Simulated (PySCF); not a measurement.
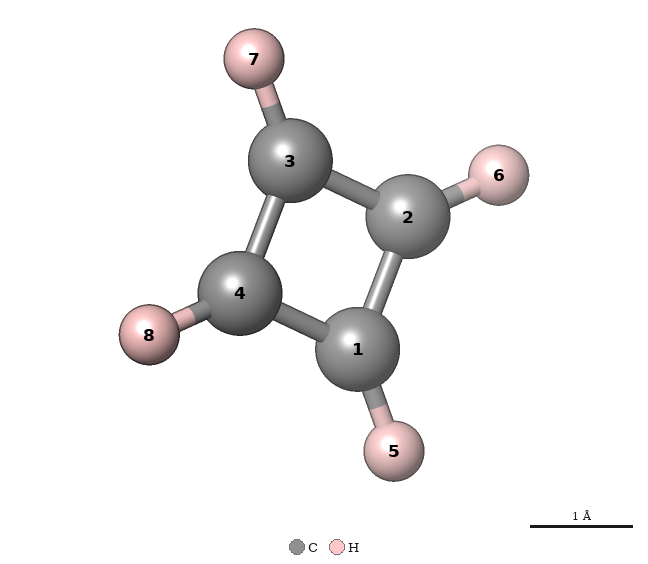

Simulated data, not a measurement (program: PySCF).

Orthographic view. Distant atoms are faded towards the background colour. Charge +2, singlet. Geometry: a fixed input geometry, not necessarily a minimum.

Write a Z-matrix (Å, degrees) in the order of the atom numbers, with these reference atoms: 2 to 1; 3 to 2, 1; 4 to 1, 2, 3; 5 to 1, 4, 3; 6 to 2, 3, 4; 7 to 3, 4, 1; 8 to 4, 1, 5.

```
C  
C    1   1.414
C    2   1.414   1    90.0
C    1   1.414   2    90.0   3     0.0
H    1   1.080   4   135.0   3   180.0
H    2   1.080   3   135.0   4   180.0
H    3   1.080   4   135.0   1   180.0
H    4   1.080   1   135.0   5     0.0
```
